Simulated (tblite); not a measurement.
C4H7B: geometry relaxation

System: C4H7B, SMILES BCC#CC.
Method: GFN2-xTB geometry optimisation, gas phase (tblite 0.8.0).

It belongs to a series of runs on one base structure; here: constitutional isomer.

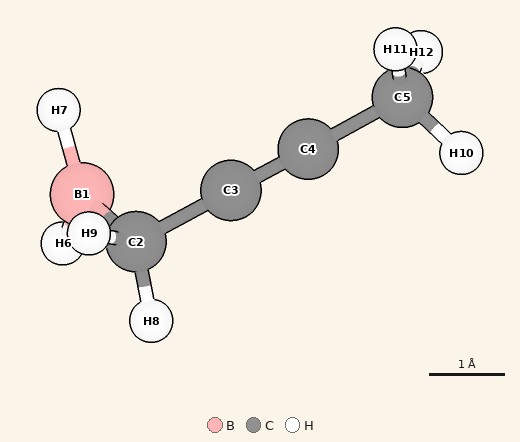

Figure 1. The structure as given in the input (ball-and-stick view, seen at a tilt; atoms are numbered from 1 in the order of the input).

**Input file**
```
{"job": {"kind": "relax", "xc": "GFN2-xTB", "basis": "xTB"}, "charge": 0, "multiplicity": 1}
B     -1.857800    -0.273600    -1.484600
C     -0.361200    -0.748700    -1.410700
C      0.280100    -0.218600    -0.188900
C      0.788800     0.234600     0.794100
C      1.417000     0.761800     2.017100
H     -2.238600     0.372700    -2.406100
H     -2.631700    -0.565100    -0.638000
H      0.204000    -0.390400    -2.288800
H     -0.319900    -1.865100    -1.369500
H      2.410000     1.179000     1.758700
H      1.534400    -0.049800     2.755000
H      0.776000     1.562400     2.435600
```

The first line tells a small driver script what to run in tblite; the rest is the geometry in Å.

Machine: 1 CPU thread, shared host.

Run as:
```bash
OMP_NUM_THREADS=1 python <driver script> task.json out
```

**What the program printed**
```
step      E/eV     max force
  0    -361.42837    1.023
  1    -361.43334    2.610
  2    -361.47415    0.462
  3    -361.48231    0.250
  4    -361.48686    0.165
  5    -361.48793    0.123
  6    -361.48980    0.141
  7    -361.49092    0.161
  8    -361.49186    0.097
  9    -361.49242    0.062
 10    -361.49287    0.062
 11    -361.49320    0.068
 12    -361.49346    0.044
 13    -361.49364    0.032
 14    -361.49376    0.030
 15    -361.49387    0.037
 16    -361.49399    0.033
 17    -361.49413    0.031
 18    -361.49424    0.027
 19    -361.49431    0.025
 20    -361.49438    0.031
 21    -361.49447    0.040
 22    -361.49461    0.039
 23    -361.49474    0.030
 24    -361.49482    0.020
 25    -361.49487    0.018
 26    -361.49493    0.025
 27    -361.49502    0.029
 28    -361.49513    0.027
 29    -361.49523    0.024
 30    -361.49534    0.025
 31    -361.49548    0.034
 32    -361.49572    0.054
 33    -361.49605    0.061
 34    -361.49642    0.051
 35    -361.49674    0.041
 36    -361.49704    0.046
 37    -361.49745    0.058
 38    -361.49807    0.069
 39    -361.49874    0.110
 40    -361.49586    0.273
 41    -361.49956    0.065
 42    -361.50007    0.063
 43    -361.50181    0.180
 44    -361.50273    0.070
 45    -361.50318    0.072
 46    -361.50418    0.148
 47    -361.50478    0.074
 48    -361.50531    0.074
 49    -361.50662    0.081
 50    -361.50751    0.093
 51    -361.50889    0.094
 52    -361.51061    0.086
 53    -361.51216    0.090
 54    -361.51341    0.103
 55    -361.51527    0.131
 56    -361.51421    0.432
 57    -361.52012    0.193
 58    -361.52286    0.130
 59    -361.52678    0.134
 60    -361.52807    0.106
 61    -361.52952    0.112
 62    -361.53051    0.077
 63    -361.53102    0.063
 64    -361.53131    0.057
 65    -361.53168    0.051
 66    -361.53209    0.052
 67    -361.53239    0.067
 68    -361.53262    0.069
 69    -361.53286    0.063
 70    -361.53310    0.048
 71    -361.53329    0.035
 72    -361.53338    0.026
 73    -361.53345    0.026
 74    -361.53352    0.028
 75    -361.53361    0.028
 76    -361.53373    0.031
 77    -361.53387    0.037
 78    -361.53405    0.036
 79    -361.53426    0.058
 80    -361.53454    0.053
 81    -361.53481    0.059
 82    -361.53509    0.025
 83    -361.53521    0.018
 84    -361.53525    0.014
 85    -361.53527    0.007
```

**Trajectory as extended XYZ (Å, eV, eV/Å), 18 of the 86 frames kept, from step=0 to step=85**
```
12
Properties=species:S:1:pos:R:3:forces:R:3 step=0 energy=-361.42837
B    -1.8578   -0.2736   -1.4846   -0.5630   0.1430  -0.0530
C    -0.3612   -0.7487   -1.4107    0.3670  -0.0100   0.2300
C     0.2801   -0.2186   -0.1889   -0.4290  -0.4460  -0.8150
C     0.7888    0.2346    0.7941    0.3870   0.3020   0.8700
C     1.4170    0.7618    2.0171   -0.1610  -0.0050  -0.4790
H    -2.2386    0.3727   -2.4061    0.1320  -0.2170   0.3220
H    -2.6317   -0.5651   -0.6380    0.2690   0.0780  -0.1820
H     0.2040   -0.3904   -2.2888    0.0330  -0.3180   0.3630
H    -0.3199   -1.8651   -1.3695    0.1170   0.7060  -0.0320
H     2.4100    1.1790    1.7587   -0.5030  -0.1990   0.2290
H     1.5344   -0.0498    2.7550   -0.0390   0.3910  -0.2970
H     0.7760    1.5624    2.4356    0.3900  -0.4240  -0.1560
12
Properties=species:S:1:pos:R:3:forces:R:3 step=5 energy=-361.48793
B    -1.8677   -0.2722   -1.4841   -0.0400   0.0360   0.0130
C    -0.3618   -0.7336   -1.3998    0.0340  -0.0080  -0.0510
C     0.2765   -0.2255   -0.1919   -0.0610  -0.0080  -0.0180
C     0.7843    0.2286    0.7950   -0.0120  -0.0050   0.0180
C     1.4074    0.7556    1.9938    0.0140   0.0140   0.0130
H    -2.2354    0.3643   -2.3937   -0.0280  -0.0080  -0.0070
H    -2.6210   -0.5625   -0.6403    0.0170  -0.0070   0.0560
H     0.2167   -0.4101   -2.2681    0.1190   0.0050   0.0310
H    -0.3102   -1.8294   -1.3687    0.0030   0.0380   0.0490
H     2.3886    1.1708    1.7672    0.0280   0.0010  -0.0700
H     1.5313   -0.0303    2.7371   -0.0160  -0.0790  -0.0010
H     0.7926    1.5437    2.4274   -0.0580   0.0220  -0.0330
12
Properties=species:S:1:pos:R:3:forces:R:3 step=10 energy=-361.49287
B    -1.8688   -0.2666   -1.4825    0.0570  -0.0190  -0.0170
C    -0.3587   -0.7274   -1.4049    0.0020   0.0000   0.0190
C     0.2631   -0.2218   -0.1885   -0.0360  -0.0020  -0.0490
C     0.7787    0.2256    0.7964    0.0040   0.0150   0.0220
C     1.4060    0.7533    1.9915   -0.0200  -0.0120  -0.0230
H    -2.2466    0.3619   -2.3935   -0.0320  -0.0010   0.0080
H    -2.6106   -0.5620   -0.6267    0.0550   0.0220  -0.0060
H     0.2490   -0.4108   -2.2580   -0.0300  -0.0030   0.0280
H    -0.3090   -1.8217   -1.3575   -0.0090  -0.0010  -0.0110
H     2.3862    1.1667    1.7519   -0.0110  -0.0120   0.0000
H     1.5270   -0.0399    2.7293    0.0090   0.0130   0.0110
H     0.7850    1.5421    2.4166    0.0110   0.0000   0.0180
12
Properties=species:S:1:pos:R:3:forces:R:3 step=15 energy=-361.49387
B    -1.8633   -0.2668   -1.4865   -0.0190   0.0060   0.0020
C    -0.3576   -0.7285   -1.4060    0.0040   0.0020  -0.0090
C     0.2563   -0.2183   -0.1894    0.0140  -0.0020   0.0220
C     0.7739    0.2255    0.7962   -0.0160  -0.0010   0.0050
C     1.4032    0.7519    1.9901    0.0000   0.0030   0.0080
H    -2.2553    0.3600   -2.3920    0.0000  -0.0010  -0.0170
H    -2.5950   -0.5567   -0.6226    0.0020   0.0060   0.0290
H     0.2531   -0.4108   -2.2539    0.0100  -0.0050  -0.0350
H    -0.3102   -1.8223   -1.3570    0.0070  -0.0120  -0.0090
H     2.3835    1.1632    1.7473   -0.0100  -0.0030   0.0020
H     1.5274   -0.0399    2.7295   -0.0030   0.0100  -0.0060
H     0.7853    1.5419    2.4182    0.0120  -0.0050   0.0080
12
Properties=species:S:1:pos:R:3:forces:R:3 step=20 energy=-361.49438
B    -1.8629   -0.2660   -1.4875    0.0100   0.0030   0.0140
C    -0.3559   -0.7285   -1.4099   -0.0010  -0.0010  -0.0020
C     0.2554   -0.2196   -0.1899    0.0140   0.0020  -0.0140
C     0.7658    0.2261    0.7989   -0.0030   0.0000  -0.0050
C     1.4004    0.7518    1.9908   -0.0030   0.0000   0.0040
H    -2.2601    0.3567   -2.3953    0.0070  -0.0260   0.0150
H    -2.5840   -0.5495   -0.6113   -0.0020   0.0190  -0.0060
H     0.2553   -0.4138   -2.2600   -0.0050   0.0030   0.0100
H    -0.3085   -1.8231   -1.3609   -0.0010   0.0090  -0.0060
H     2.3804    1.1611    1.7449    0.0000   0.0000  -0.0110
H     1.5270   -0.0386    2.7302   -0.0040  -0.0170   0.0030
H     0.7884    1.5428    2.4240   -0.0110   0.0090  -0.0020
12
Properties=species:S:1:pos:R:3:forces:R:3 step=25 energy=-361.49487
B    -1.8584   -0.2643   -1.4819   -0.0030  -0.0050  -0.0040
C    -0.3523   -0.7279   -1.4128    0.0010   0.0000   0.0040
C     0.2618   -0.2199   -0.1944    0.0020  -0.0080   0.0000
C     0.7568    0.2275    0.8013    0.0140  -0.0020  -0.0030
C     1.3955    0.7509    1.9922    0.0010   0.0010  -0.0090
H    -2.2628    0.3426   -2.3955   -0.0040  -0.0010  -0.0150
H    -2.5752   -0.5331   -0.5984    0.0020   0.0100   0.0150
H     0.2562   -0.4146   -2.2649   -0.0050   0.0160   0.0010
H    -0.3072   -1.8224   -1.3679    0.0030  -0.0040   0.0100
H     2.3747    1.1579    1.7386    0.0030  -0.0020   0.0120
H     1.5240   -0.0421    2.7295   -0.0060   0.0100  -0.0060
H     0.7882    1.5447    2.4281   -0.0070  -0.0130  -0.0040
12
Properties=species:S:1:pos:R:3:forces:R:3 step=30 energy=-361.49534
B    -1.8570   -0.2647   -1.4786   -0.0050   0.0060  -0.0010
C    -0.3503   -0.7279   -1.4144   -0.0090   0.0050  -0.0030
C     0.2694   -0.2243   -0.1983   -0.0180   0.0100   0.0140
C     0.7567    0.2270    0.7992    0.0150   0.0000  -0.0060
C     1.3921    0.7504    1.9906    0.0080  -0.0070   0.0160
H    -2.2663    0.3253   -2.4020   -0.0070  -0.0180   0.0020
H    -2.5649   -0.5105   -0.5806    0.0070   0.0090  -0.0060
H     0.2528   -0.4070   -2.2675   -0.0010  -0.0210  -0.0050
H    -0.3041   -1.8227   -1.3702    0.0030   0.0080  -0.0220
H     2.3725    1.1556    1.7397    0.0010   0.0170   0.0160
H     1.5180   -0.0427    2.7271    0.0070  -0.0190   0.0140
H     0.7824    1.5407    2.4289   -0.0010   0.0090  -0.0200
12
Properties=species:S:1:pos:R:3:forces:R:3 step=35 energy=-361.49674
B    -1.8557   -0.2636   -1.4709   -0.0100   0.0050   0.0010
C    -0.3489   -0.7236   -1.4175    0.0020   0.0060  -0.0110
C     0.2770   -0.2303   -0.2012    0.0180   0.0130  -0.0140
C     0.7726    0.2245    0.7903   -0.0010  -0.0270   0.0090
C     1.3887    0.7444    1.9932    0.0020   0.0120  -0.0060
H    -2.2833    0.2671   -2.4215   -0.0290  -0.0280   0.0080
H    -2.5359   -0.4436   -0.5365   -0.0100   0.0050  -0.0260
H     0.2421   -0.3976   -2.2765    0.0320   0.0080  -0.0050
H    -0.2954   -1.8183   -1.3900   -0.0300  -0.0080   0.0010
H     2.3686    1.1605    1.7594    0.0170  -0.0090   0.0190
H     1.5058   -0.0525    2.7283    0.0060   0.0300  -0.0030
H     0.7656    1.5324    2.4167    0.0020  -0.0070   0.0270
12
Properties=species:S:1:pos:R:3:forces:R:3 step=40 energy=-361.49586
B    -1.8493   -0.2552   -1.4452   -0.1500   0.0350  -0.0830
C    -0.3377   -0.7039   -1.4349    0.0060   0.0380   0.0150
C     0.3254   -0.2359   -0.2303    0.0370  -0.0690   0.0440
C     0.8146    0.1988    0.7735    0.0030   0.0730   0.0260
C     1.3748    0.7324    1.9988    0.0320  -0.0250   0.0300
H    -2.3682    0.0377   -2.4626    0.0430  -0.0870   0.2210
H    -2.4409   -0.2103   -0.4260    0.0830  -0.0100  -0.2600
H     0.2312   -0.3633   -2.3050   -0.0350   0.0010  -0.0170
H    -0.2990   -1.8031   -1.4586   -0.0130   0.0900   0.0590
H     2.3615    1.1638    1.8266   -0.0370   0.0020  -0.0620
H     1.4725   -0.0645    2.7341    0.0030  -0.0380   0.0570
H     0.7164    1.5028    2.4036    0.0290  -0.0120  -0.0290
12
Properties=species:S:1:pos:R:3:forces:R:3 step=45 energy=-361.50318
B    -1.8517   -0.2570   -1.4588   -0.0380   0.0240  -0.0050
C    -0.3358   -0.6900   -1.4313   -0.0430   0.0130   0.0040
C     0.3319   -0.2387   -0.2227   -0.0010   0.0200   0.0280
C     0.8205    0.2008    0.7795   -0.0130   0.0050  -0.0100
C     1.3843    0.7304    2.0043    0.0050  -0.0080   0.0220
H    -2.3805    0.0373   -2.4595    0.0370  -0.0480  -0.0380
H    -2.4637   -0.2343   -0.4611    0.0350  -0.0120  -0.0180
H     0.2392   -0.3669   -2.3035   -0.0150   0.0290   0.0050
H    -0.3162   -1.7881   -1.4447    0.0040  -0.0010   0.0240
H     2.3670    1.1661    1.8235   -0.0070  -0.0160  -0.0290
H     1.4815   -0.0624    2.7456    0.0170  -0.0150   0.0080
H     0.7248    1.5022    2.4028    0.0180   0.0100   0.0090
12
Properties=species:S:1:pos:R:3:forces:R:3 step=50 energy=-361.50751
B    -1.8539   -0.2475   -1.4599    0.0160  -0.0660  -0.0190
C    -0.3374   -0.6643   -1.4315    0.0220  -0.0010  -0.0300
C     0.3525   -0.2307   -0.2309   -0.0620   0.0160   0.0460
C     0.8308    0.1943    0.7822   -0.0390  -0.0130   0.0150
C     1.3821    0.7178    2.0146    0.0310   0.0170  -0.0010
H    -2.4083   -0.1110   -2.4806   -0.0010  -0.0100   0.0140
H    -2.4214   -0.1309   -0.4462   -0.0780   0.0480  -0.0160
H     0.2256   -0.3391   -2.3097    0.0220   0.0170  -0.0310
H    -0.3305   -1.7633   -1.4605    0.0260   0.0050   0.0130
H     2.3621    1.1572    1.8336    0.0480  -0.0040   0.0090
H     1.4798   -0.0750    2.7571   -0.0010   0.0150  -0.0270
H     0.7199    1.4917    2.4057    0.0170  -0.0230   0.0260
12
Properties=species:S:1:pos:R:3:forces:R:3 step=55 energy=-361.51527
B    -1.8694   -0.2621   -1.4852   -0.0650  -0.0020  -0.0170
C    -0.3432   -0.6175   -1.4284   -0.0210  -0.0340   0.0770
C     0.3284   -0.1923   -0.2140    0.0190   0.0040  -0.0900
C     0.8304    0.1848    0.8064    0.0450   0.0950   0.0120
C     1.4077    0.7064    2.0299   -0.0370  -0.0270  -0.0210
H    -2.4199   -0.3042   -2.5148   -0.0480   0.0200  -0.0180
H    -2.4551   -0.0342   -0.4989   -0.0190   0.0260  -0.0510
H     0.2205   -0.2942   -2.3114   -0.0050  -0.0250   0.1280
H    -0.3448   -1.7174   -1.4516    0.1050  -0.0250  -0.0450
H     2.3910    1.1394    1.8407   -0.0410  -0.0290  -0.0160
H     1.5057   -0.0870    2.7695    0.0280  -0.0320   0.0110
H     0.7500    1.4778    2.4317    0.0390   0.0280   0.0300
12
Properties=species:S:1:pos:R:3:forces:R:3 step=60 energy=-361.52807
B    -1.9007   -0.2970   -1.5152   -0.0010   0.0800  -0.0700
C    -0.3657   -0.6107   -1.4015   -0.0080  -0.0260  -0.0110
C     0.2899   -0.1525   -0.1927    0.0220  -0.0280   0.0950
C     0.8132    0.2185    0.8200   -0.0550  -0.0510  -0.0040
C     1.4281    0.6984    2.0403    0.0300   0.0450   0.0190
H    -2.4126   -0.3889   -2.5651   -0.0150  -0.0280   0.0530
H    -2.5236    0.0108   -0.5752   -0.0050  -0.0170  -0.0190
H     0.1998   -0.2574   -2.2696   -0.0060   0.0130  -0.0080
H    -0.2914   -1.7074   -1.4365    0.0280  -0.0090  -0.0020
H     2.4122    1.1096    1.8197    0.0440   0.0310   0.0140
H     1.5429   -0.1047    2.7698   -0.0400  -0.0320  -0.0850
H     0.8090    1.4805    2.4798    0.0060   0.0220   0.0170
12
Properties=species:S:1:pos:R:3:forces:R:3 step=65 energy=-361.53168
B    -1.9097   -0.2970   -1.5366   -0.0110  -0.0280   0.0250
C    -0.3747   -0.6006   -1.3905    0.0130  -0.0170  -0.0050
C     0.2696   -0.1402   -0.1744   -0.0240  -0.0390  -0.0220
C     0.7997    0.2245    0.8364    0.0110   0.0450   0.0000
C     1.4416    0.6990    2.0457   -0.0110  -0.0050  -0.0060
H    -2.4136   -0.4591   -2.5814    0.0030   0.0080   0.0330
H    -2.5493    0.0373   -0.6162    0.0090   0.0140  -0.0360
H     0.1919   -0.2336   -2.2535    0.0110   0.0060   0.0160
H    -0.2757   -1.6956   -1.4297   -0.0070   0.0180  -0.0190
H     2.4285    1.1004    1.8136   -0.0040   0.0040   0.0030
H     1.5540   -0.1192    2.7568   -0.0020  -0.0090   0.0040
H     0.8390    1.4836    2.5039    0.0110   0.0020   0.0060
12
Properties=species:S:1:pos:R:3:forces:R:3 step=70 energy=-361.53310
B    -1.9113   -0.3064   -1.5358   -0.0280   0.0190  -0.0320
C    -0.3762   -0.6055   -1.3867   -0.0130   0.0110  -0.0030
C     0.2628   -0.1493   -0.1673    0.0110   0.0080   0.0230
C     0.7940    0.2412    0.8336   -0.0020  -0.0040  -0.0050
C     1.4422    0.7000    2.0455    0.0100   0.0010   0.0080
H    -2.4181   -0.4910   -2.5765    0.0180  -0.0080   0.0440
H    -2.5494    0.0710   -0.6325    0.0060   0.0010  -0.0020
H     0.1875   -0.2182   -2.2424    0.0060   0.0030  -0.0150
H    -0.2645   -1.6967   -1.4439    0.0100  -0.0220  -0.0060
H     2.4313    1.0977    1.8165    0.0000  -0.0070  -0.0110
H     1.5513   -0.1287    2.7457   -0.0020   0.0060   0.0050
H     0.8514    1.4850    2.5178   -0.0170  -0.0070  -0.0060
12
Properties=species:S:1:pos:R:3:forces:R:3 step=75 energy=-361.53361
B    -1.9106   -0.3013   -1.5338    0.0080  -0.0070   0.0220
C    -0.3752   -0.6030   -1.3892    0.0080  -0.0070  -0.0030
C     0.2673   -0.1514   -0.1691   -0.0090  -0.0050  -0.0120
C     0.7974    0.2403    0.8318    0.0000  -0.0090   0.0030
C     1.4410    0.6988    2.0465   -0.0080  -0.0060  -0.0070
H    -2.4238   -0.5218   -2.5621   -0.0100   0.0080   0.0070
H    -2.5393    0.0976   -0.6323    0.0060   0.0060  -0.0250
H     0.1885   -0.2124   -2.2443   -0.0150   0.0010  -0.0050
H    -0.2661   -1.6951   -1.4560    0.0180   0.0170   0.0140
H     2.4306    1.0969    1.8204   -0.0050   0.0020   0.0010
H     1.5471   -0.1305    2.7462    0.0040   0.0030   0.0090
H     0.8443    1.4812    2.5160    0.0040  -0.0020  -0.0050
12
Properties=species:S:1:pos:R:3:forces:R:3 step=80 energy=-361.53454
B    -1.9103   -0.3040   -1.5295   -0.0350  -0.0300  -0.0270
C    -0.3749   -0.6051   -1.3895   -0.0080   0.0120   0.0020
C     0.2660   -0.1515   -0.1705    0.0330   0.0220   0.0170
C     0.7982    0.2378    0.8303   -0.0080  -0.0330   0.0160
C     1.4392    0.6921    2.0476    0.0080   0.0070   0.0210
H    -2.4399   -0.5876   -2.5348    0.0050   0.0070   0.0110
H    -2.5276    0.1693   -0.6578    0.0150   0.0100   0.0040
H     0.1679   -0.1896   -2.2469    0.0060   0.0040  -0.0010
H    -0.2341   -1.6909   -1.4694   -0.0050  -0.0110  -0.0060
H     2.4291    1.0905    1.8244   -0.0020   0.0110  -0.0020
H     1.5461   -0.1339    2.7512   -0.0050  -0.0240  -0.0240
H     0.8416    1.4722    2.5187   -0.0050   0.0250  -0.0110
12
Properties=species:S:1:pos:R:3:forces:R:3 step=85 energy=-361.53527
B    -1.9104   -0.3073   -1.5245   -0.0020   0.0010   0.0030
C    -0.3731   -0.6056   -1.3919    0.0000  -0.0030  -0.0010
C     0.2726   -0.1512   -0.1749   -0.0010   0.0000  -0.0050
C     0.7985    0.2279    0.8330   -0.0050   0.0030   0.0000
C     1.4351    0.6866    2.0510    0.0020  -0.0030  -0.0040
H    -2.4611   -0.6549   -2.4970    0.0020   0.0010   0.0030
H    -2.5013    0.2451   -0.6810    0.0020  -0.0030  -0.0050
H     0.1527   -0.1680   -2.2501   -0.0010   0.0020   0.0030
H    -0.2114   -1.6869   -1.4888   -0.0010   0.0000   0.0010
H     2.4244    1.0875    1.8292    0.0010   0.0040   0.0030
H     1.5410   -0.1417    2.7518   -0.0020   0.0010   0.0040
H     0.8342    1.4680    2.5171    0.0040  -0.0050  -0.0020
```

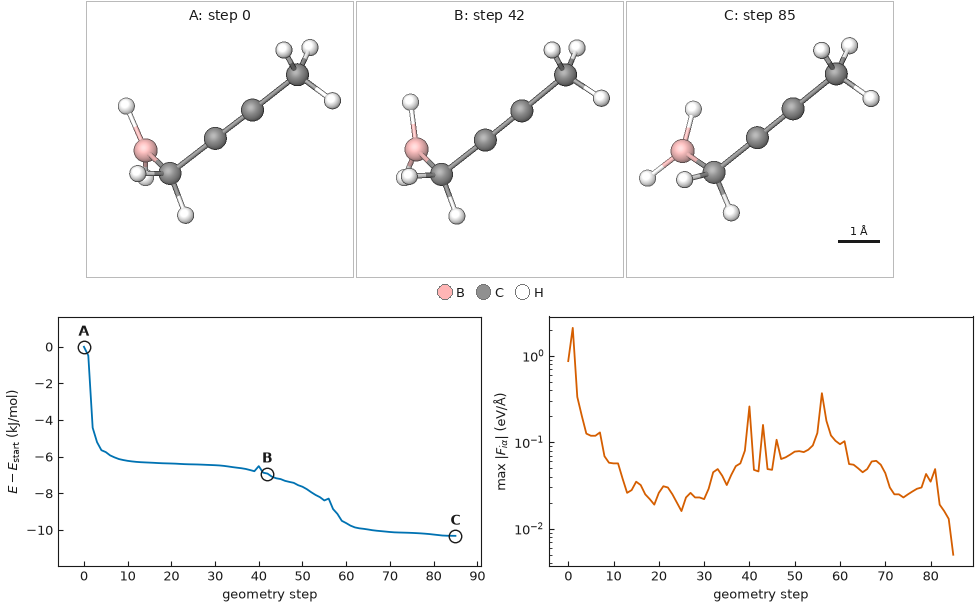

Figure 2. Frames of the relaxation (ball-and-stick view, seen at a tilt) above the curves, on which the letters mark them (steps are counted from 0).

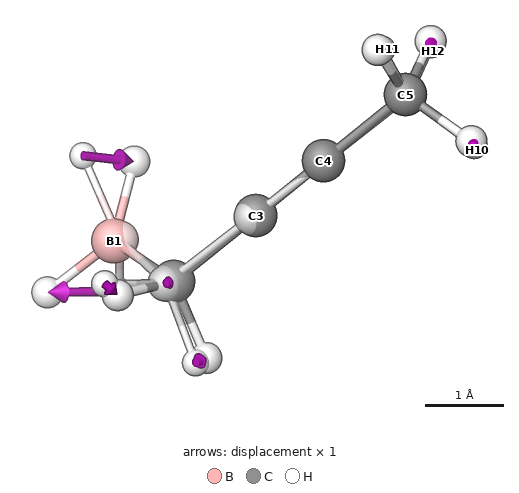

Figure 3. Start (faint) and end (solid) with the displacements as pink arrows, at true length (ball-and-stick view, seen at a tilt). The two geometries are laid on each other by the best rigid fit. After 85 geometry steps the energy has fallen by 10.3 kJ/mol. The largest force component goes from 0.87 to 0.005 eV/Å. The largest move after the best rigid fit is that of H6, 1.07 Å. By element the largest moves are H 1.07 Å, C 0.14 Å, B 0.08 Å. Among the contacts that change: C2–C3 1.478 → 1.451 Å, C4–C5 1.473 → 1.449 Å, C2–H9 1.118 → 1.098 Å, B1–H6 1.188 → 1.170 Å. Among the angles that change: B1–C2–C3 110.1° → 116.5°, H8–C2–H9 109.5° → 104.7°, C2–B1–H6 120.4° → 118.3°. (Atoms are counted from 1 in the order of the input.)

**Summary**

| quantity | value |
| --- | --- |
| outcome | converged |
| total energy | −361.5353 eV |
| peak memory | 0.18 GiB |

The GFN2-xTB geometry optimisation behind this (12 atoms in its input) needed 0.25 s of wall time on one thread of Arm Neoverse V2. The machine was shared with other jobs.
